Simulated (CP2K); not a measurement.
**A workflow on CH5AlOSe (SMILES [OH][AlH][CH2][SeH])**

Aim: a structure relaxation (GFN2-xTB), then vibrational wavenumbers of CH5AlOSe. 

The results are computed with CP2K 2026.2.

6 further runs of the same task are left out: 2 that didn't finish, 4 set aside as unsound or not needed.

## (1) Starting point

CH5AlOSe: 9 atoms, total charge 0, spin state singlet. As SMILES, `[OH][AlH][CH2][SeH]`. The shape comes from GFN2-xTB, which is rough for such elements, and wasn't checked as a minimum. This is one conformer, not always the lowest. The run starts from this shape.

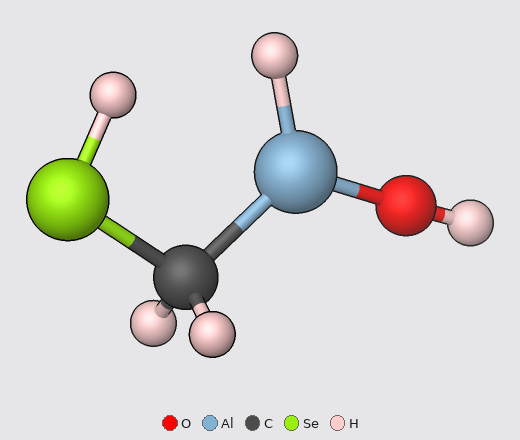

The structure, seen from a chosen angle (oxygen red, aluminium light blue, carbon dark grey, selenium green, hydrogen pink).

## (2) A structure relaxation at GFN2-xTB (run 1)

File gas.inp:

```
&global
  project gas
  run_type GEO_OPT
  print_level LOW
&end global

&force_eval
  method QS
  &dft
    &qs
      method XTB
      eps_default 1.0E-10
      &xtb
        gfn_type TBLITE
        &tblite
          method GFN2
        &end tblite
        check_atomic_charges F
      &end xtb
    &end qs
    &poisson
      periodic NONE
      poisson_solver ANALYTIC
    &end poisson
    &scf
      scf_guess ATOMIC
      eps_scf 1.0E-07
      max_scf 150
      added_mos 4
      &diagonalization
        algorithm STANDARD
      &end diagonalization
      &mixing
        method DIRECT_P_MIXING
        alpha 0.4
      &end mixing
      &smear ON
        method FERMI_DIRAC
        electronic_temperature [K] 300
      &end smear
    &end scf
    &print
      &moments
        periodic F
        reference COM
        max_moment 1
      &end moments
      &mulliken OFF
      &end mulliken
      &hirshfeld OFF
      &end hirshfeld
    &end print
  &end dft
  &subsys
    &cell
      abc 15 15.4 17.1
      periodic NONE
    &end cell
    &coord
      SCALED T
      O    0.43964433   0.58888279   0.40265994
      Al   0.45099500   0.55323019   0.49219971
      C    0.52748033   0.45013669   0.51942193
      Se   0.51911433   0.43177630   0.63326170
      H    0.43167167   0.61077175   0.35135000
      H    0.40153367   0.59978734   0.55819503
      H    0.50692233   0.38922825   0.49145175
      H    0.59846633   0.45837500   0.50582836
      H    0.45802300   0.50343734   0.64865000
    &end coord
  &end subsys
&end force_eval

&motion
  &geo_opt
    optimizer BFGS
    max_iter 100
    max_force 1.0E-04
    rms_force 6.7E-05
  &end geo_opt
  &print
    &trajectory
      &each
        geo_opt 1
      &end each
    &end trajectory
    &forces ON
      &each
        geo_opt 1
      &end each
    &end forces
    &restart OFF
    &end restart
    &restart_history OFF
    &end restart_history
  &end print
&end motion
```

Run with:

```
OMP_NUM_THREADS=1 cp2k.psmp -i gas.inp -o gas.out
```

Output:

```text
CP2K| version string:                                       CP2K version 2026.2
 CP2K| Input file name                                                   gas.inp

 GLOBAL| Basis set file name                                           BASIS_SET
 GLOBAL| Potential file name                                           POTENTIAL
 GLOBAL| Coordinate file name                                      __STD_INPUT__
 GLOBAL| Method name                                                        CP2K
 GLOBAL| Project name                                                        gas
 GLOBAL| Run type                                                        GEO_OPT
 GLOBAL| FFT library                                                       FFTW3
 GLOBAL| Diagonalization library                                       ScaLAPACK
 GLOBAL| Global print level                                                  LOW
 GLOBAL| Total number of message passing processes                             1
 GLOBAL| Number of threads for this process                                    1
 GLOBAL| CPU model name                                                  UNKNOWN

 GENERATE|  Preliminary Number of Bonds generated:                             0
 GENERATE|  Achieved consistency in connectivity generation.

                  #####   #####        #     #   #     #       #
                 #     # #     #      #    ##### #     #   # #####  ####
                 #     # #           #       #   ###   #       #   #    #
                 #     #  #####     #        #   #  #  #   #   #   ######
                 #   # #       #   #         #   #   # #   #   #   #
                 #    #  #     #  #          #   #  #  # # #   #    #   #
                  #### #  #####  #           #   ###   ##  #   #     ###

                                   GFN2-xTB
                                 Version 0.0
                            Johann V. Pototschnig

 TOTAL NUMBERS AND MAXIMUM NUMBERS

  Total number of            - Atomic kinds:                                   5
                             - Atoms:                                          9
                             - Shell sets:                                    15
                             - Shells:                                        15
                             - Primitive Cartesian functions:                 53
                             - Cartesian basis functions:                     33
                             - Spherical basis functions:                     31

  Maximum angular momentum of the orbital basis functions:                     2

 SCF PARAMETERS         Density guess:                                    ATOMIC
                        --------------------------------------------------------
                        max_scf:                                             150
                        max_scf_history:                                       0
                        max_diis:                                              4
                        --------------------------------------------------------
                        eps_scf:                                        1.00E-07
                        eps_scf_history:                                0.00E+00
                        eps_diis:                                       1.00E-01
                        eps_eigval:                                     1.00E-05
                        --------------------------------------------------------
                        level_shift [a.u.]:                             0.000000
                        added MOs                                        19    0
                        --------------------------------------------------------
                        Mixing method:                           DIRECT_P_MIXING
                        --------------------------------------------------------
                        Smear method:                                FERMI_DIRAC
                        Electronic temperature [K]:                        300.0
                        Electronic temperature [a.u.]:                  9.50E-04
                        Accuracy threshold:                             1.00E-10
                        --------------------------------------------------------
                        No outer SCF

 BFGS| Use rational function optimization for step estimation:                NO
 BFGS| Use model Hessian for initial guess:                                  YES
 BFGS| Restart Hessian:                                                       NO
 BFGS| Trust radius:                                                       0.472

 *******************************************************************************
 ***                     STARTING GEOMETRY OPTIMIZATION                      ***
 ***                                   BFGS                                  ***
 *******************************************************************************

 Extrapolation method: initial_guess

 Number of electrons:                                                         24
 Number of occupied orbitals:                                                 12
 Number of molecular orbitals:                                                31

 Number of orbital functions:                                                 31
 Number of independent orbital functions:                                     31

 SCF WAVEFUNCTION OPTIMIZATION

  Step     Update method      Time    Convergence         Total energy    Change
  ------------------------------------------------------------------------------
     1 TBLite/Diag 0.40E+00    0.0     1.52144968       -11.6505840382 -1.17E+01
     2 TBLite/Diag 0.40E+00    0.0     1.33973481       -12.6310982488 -9.81E-01
     3 TBLite/Diag 0.40E+00    0.0     0.35951921       -13.0100410757 -3.79E-01
     4 TBLite/Diag 0.40E+00    0.0     0.05602271       -13.0388860032 -2.88E-02
     5 TBLite/Diag 0.40E+00    0.0     0.01399701       -13.0434089979 -4.52E-03
     6 TBLite/Diag 0.40E+00    0.0     0.02307164       -13.0446229412 -1.21E-03
     7 TBLite/Diag 0.40E+00    0.0     0.02371740       -13.0483733993 -3.75E-03
     8 TBLite/Diag 0.40E+00    0.0     0.01131744       -13.0485557193 -1.82E-04
     9 TBLite/Diag 0.40E+00    0.0     0.00330775       -13.0485614930 -5.77E-06
    10 TBLite/Diag 0.40E+00    0.0     0.00156867       -13.0485703128 -8.82E-06
    11 TBLite/Diag 0.40E+00    0.0     0.00010022       -13.0485703558 -4.30E-08
    12 TBLite/Diag 0.40E+00    0.0     0.00012526       -13.0485703727 -1.69E-08
    13 TBLite/Diag 0.40E+00    0.0     0.00001365       -13.0485703719  7.53E-10
    14 TBLite/Diag 0.40E+00    0.0     0.00002649       -13.0485703735 -1.56E-09
    15 TBLite/Diag 0.40E+00    0.0     0.00000394       -13.0485703736 -1.08E-10
    16 TBLite/Diag 0.40E+00    0.0     0.00000257       -13.0485703736 -4.13E-12
    17 TBLite/Diag 0.40E+00    0.0     0.00000074       -13.0485703736 -8.01E-13
    18 TBLite/Diag 0.40E+00    0.0     0.00000016       -13.0485703736 -7.28E-14
    19 TBLite/Diag 0.40E+00    0.0     0.00000005       -13.0485703736 -5.33E-15

  *** SCF run converged in    19 steps ***

  Core Hamiltonian energy:                                    -13.19092687552453
  Repulsive potential energy:                                   0.09519280057442
  Electrostatic energy:                                         0.05176923248788
  Self-consistent dispersion energy:                           -0.00460850873228
  Non-self consistent dispersion energy:                        0.00000297759407
  Correction for halogen bonding:                               0.00000000000000
  Electronic entropic energy:                                  -0.00000000000000
  Fermi energy:                                                -0.26625139985101

  Total energy:                                               -13.04857037360045
  Total energy (extrapolated to T->0):                        -13.04857037360045

 TB_DIPOLE| Dipole type                                             non-periodic
 TB_DIPOLE| Ref. Point [Bohr]      14.06021548      13.90905348      18.25973889
 TB_DIPOLE| Moment [a.u.]          -0.26747631       0.56159863      -1.00771443
 TB_DIPOLE| Moment [Debye]         -0.67985689       1.42744119      -2.56135435
 TB_DIPOLE| Derivative [a.u.]       0.00000000       0.00000000       0.00000000

 ENERGY| Total FORCE_EVAL ( QS ) energy [hartree]            -13.048570373600448

 OPT| **************************************************************************
 OPT| Step number                                                              0
 OPT| Optimization method                                                   BFGS
 OPT| Total energy [hartree]                                      -13.0485703736
 OPT| Used time [s]                                                        0.065
 OPT| **************************************************************************
 OPT| Estimated peak process memory [MiB]                                    140

 --------------------------
 OPTIMIZATION STEP:      1
 --------------------------

 Extrapolation method: ASPC

 Number of electrons:                                                         24
 Number of occupied orbitals:                                                 12
 Number of molecular orbitals:                                                31

 Number of orbital functions:                                                 31
 Number of independent orbital functions:                                     31

 SCF WAVEFUNCTION OPTIMIZATION

  Step     Update method      Time    Convergence         Total energy    Change
  ------------------------------------------------------------------------------
     1 TBLite/Diag 0.40E+00    0.0     0.00071239       -13.0485708622 -1.30E+01
     2 TBLite/Diag 0.40E+00    0.0     0.00006668       -13.0485708724 -1.03E-08
     3 TBLite/Diag 0.40E+00    0.0     0.00002842       -13.0485708729 -4.93E-10
     4 TBLite/Diag 0.40E+00    0.0     0.00001914       -13.0485708734 -5.15E-10
     5 TBLite/Diag 0.40E+00    0.0     0.00000544       -13.0485708735 -4.22E-11
     6 TBLite/Diag 0.40E+00    0.0     0.00000529       -13.0485708735 -2.52E-11
     7 TBLite/Diag 0.40E+00    0.0     0.00000246       -13.0485708735 -1.47E-11
     8 TBLite/Diag 0.40E+00    0.0     0.00000098       -13.0485708735 -3.06E-13
     9 TBLite/Diag 0.40E+00    0.0     0.00000042       -13.0485708735 -8.10E-13
    10 TBLite/Diag 0.40E+00    0.0     0.00000014       -13.0485708735 -6.22E-14
    11 TBLite/Diag 0.40E+00    0.0     0.00000002       -13.0485708735  0.00E+00

  *** SCF run converged in    11 steps ***

  Core Hamiltonian energy:                                    -13.19098221657377
  Repulsive potential energy:                                   0.09524392011546
  Electrostatic energy:                                         0.05177294086430
  Self-consistent dispersion energy:                           -0.00460849634772
  Non-self consistent dispersion energy:                        0.00000297840896
  Correction for halogen bonding:                               0.00000000000000
  Electronic entropic energy:                                  -0.00000000000000
  Fermi energy:                                                -0.26624576376360

  Total energy:                                               -13.04857087353277
  Total energy (extrapolated to T->0):                        -13.04857087353277

 TB_DIPOLE| Dipole type                                             non-periodic
 TB_DIPOLE| Ref. Point [Bohr]      14.05976826      13.90915163      18.25911737
 TB_DIPOLE| Moment [a.u.]          -0.26712625       0.56182902      -1.00721055
 TB_DIPOLE| Moment [Debye]         -0.67896714       1.42802680      -2.56007362
 TB_DIPOLE| Derivative [a.u.]       0.00000000       0.00000000       0.00000000

 ENERGY| Total FORCE_EVAL ( QS ) energy [hartree]            -13.048570873532766

 OPT| **************************************************************************
 OPT| Step number                                                              1
 OPT| Optimization method                                                   BFGS
 OPT| Total energy [hartree]                                      -13.0485708735
 OPT| Effective energy change [hartree]                            -0.0000004999
 OPT| Predicted energy change [hartree]                            -0.0000003496
 OPT| Scaling factor                                                0.0000000000
 OPT| Step size                                                     0.0010791373
 OPT| Trust radius                                                  0.4724315332
 OPT| Decrease in energy                                                     YES
 OPT| Used time [s]                                                        0.042
 OPT|
 OPT| Maximum step size                                             0.0010791373
 OPT| Convergence limit for maximum step size                       0.0030000000
 OPT| Maximum step size is converged                                         YES
 OPT|
 OPT| RMS step size                                                 0.0004164685
 OPT| Convergence limit for RMS step size                           0.0015000000
 OPT| RMS step size is converged                                             YES
 OPT|
 OPT| Maximum gradient                                              0.0000917414
 OPT| Convergence limit for maximum gradient                        0.0001000000
 OPT| Maximum gradient is converged                                          YES
 OPT|
 OPT| RMS gradient                                                  0.0000387412
 OPT| Convergence limit for RMS gradient                            0.0000670000
 OPT| RMS gradient is converged                                              YES
 OPT| **************************************************************************
 OPT| Estimated peak process memory after this step [MiB]                    140

 *******************************************************************************
 ***                    GEOMETRY OPTIMIZATION COMPLETED                      ***
 *******************************************************************************

 write_final_structure: Optimization converged, writing XYZ file gladly:
  gas-FINAL-1_1.xyz

 write_final_structure: Optimization converged, writing CIF file gladly:
  gas-FINAL-1_1.cif

 write_final_structure: Done!

                    Reevaluating energy at the minimum

 Extrapolation method: ASPC

 Number of electrons:                                                         24
 Number of occupied orbitals:                                                 12
 Number of molecular orbitals:                                                31

 Number of orbital functions:                                                 31
 Number of independent orbital functions:                                     31

 SCF WAVEFUNCTION OPTIMIZATION

  Step     Update method      Time    Convergence         Total energy    Change
  ------------------------------------------------------------------------------
     1 TBLite/Diag 0.40E+00    0.0     0.00000003       -13.0485708735 -1.30E+01

  *** SCF run converged in     1 steps ***

  Core Hamiltonian energy:                                    -13.19098222320778
  Repulsive potential energy:                                   0.09524392011546
  Electrostatic energy:                                         0.05177294752079
  Self-consistent dispersion energy:                           -0.00460849637020
  Non-self consistent dispersion energy:                        0.00000297840896
  Correction for halogen bonding:                               0.00000000000000
  Electronic entropic energy:                                  -0.00000000000000
  Fermi energy:                                                -0.26624576099017

  Total energy:                                               -13.04857087353276
  Total energy (extrapolated to T->0):                        -13.04857087353276

 TB_DIPOLE| Dipole type                                             non-periodic
 TB_DIPOLE| Ref. Point [Bohr]      14.05976826      13.90915163      18.25911737
 TB_DIPOLE| Moment [a.u.]          -0.26712637       0.56182917      -1.00721054
 TB_DIPOLE| Moment [Debye]         -0.67896744       1.42802717      -2.56007359
 TB_DIPOLE| Derivative [a.u.]       0.00000000       0.00000000       0.00000000

 ENERGY| Total FORCE_EVAL ( QS ) energy [hartree]            -13.048570873532762

 MEMORY| Estimated peak process memory [MiB]                                 141

 -------------------------------------------------------------------------------
 -                                                                             -
 -                                T I M I N G                                  -
 -                                                                             -
 -------------------------------------------------------------------------------
 SUBROUTINE                       CALLS  ASD         SELF TIME        TOTAL TIME
                                MAXIMUM       AVERAGE  MAXIMUM  AVERAGE  MAXIMUM
 CP2K                                 1  1.0    0.004    0.004    0.127    0.127
 cp_geo_opt                           1  2.0    0.000    0.000    0.117    0.117
 geoopt_bfgs                          1  3.0    0.001    0.001    0.117    0.117
 cp_eval_at                           3  4.0    0.001    0.001    0.114    0.114
 qs_forces                            2  5.0    0.000    0.000    0.105    0.105
 qs_energies                          3  5.7    0.000    0.000    0.104    0.104
 scf_env_do_scf                       3  6.7    0.000    0.000    0.087    0.087
 scf_env_do_scf_inner_loop           31  8.0    0.011    0.011    0.087    0.087
 qs_scf_new_mos                      31  9.0    0.000    0.000    0.056    0.056
 cp_dbcsr_plus_fm_fm_t               36 10.8    0.001    0.001    0.034    0.034
 calculate_dm_sparse                 34  9.9    0.000    0.000    0.033    0.033
 dbcsr_multiply_generic              39 11.9    0.002    0.002    0.027    0.027
 rebuild_ks_matrix                   33  9.8    0.000    0.000    0.017    0.017
 build_tblite_ks_matrix              33 10.8    0.015    0.015    0.017    0.017
 qs_ks_update_qs_env                 31  9.0    0.000    0.000    0.014    0.014
 -------------------------------------------------------------------------------

 -------------------------------------------------------------------------------
```

Run time: 0.52 s. Hardware: 1 thread of Arm Neoverse N1, shared host; peak memory 0.14 GiB.

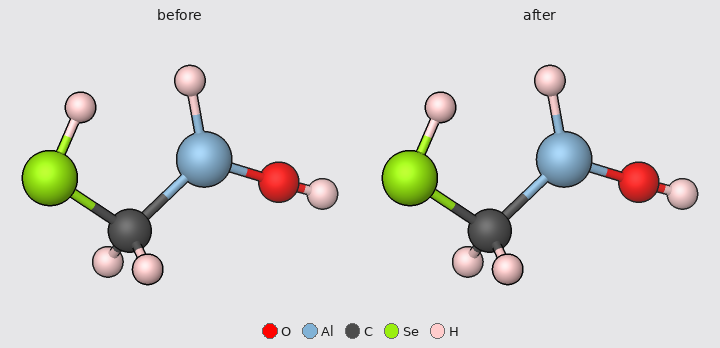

Before and after, at one scale.

After the run. Bond lengths: O1–Al2 1.635 Å, Al2–C3 2.013 Å, C3–Se4 1.971 Å, O1–H5 0.948 Å, Al2–H6 1.529 Å, C3–H7 1.097 Å, C3–H8 1.097 Å, Se4–H9 1.458 Å. Some angles: O1–Al2–C3 122.7°, Al2–C3–Se4 107.8°, O1–Al2–H6 118.9°, C3–Al2–H6 118.4°, Al2–O1–H5 178.2°, Al2–C3–H7 114.4°, Al2–C3–H8 114.4°, Se4–C3–H7 106.8°, Se4–C3–H8 106.7°, C3–Se4–H9 96.3°.

(Continued in part 2 of 2.)
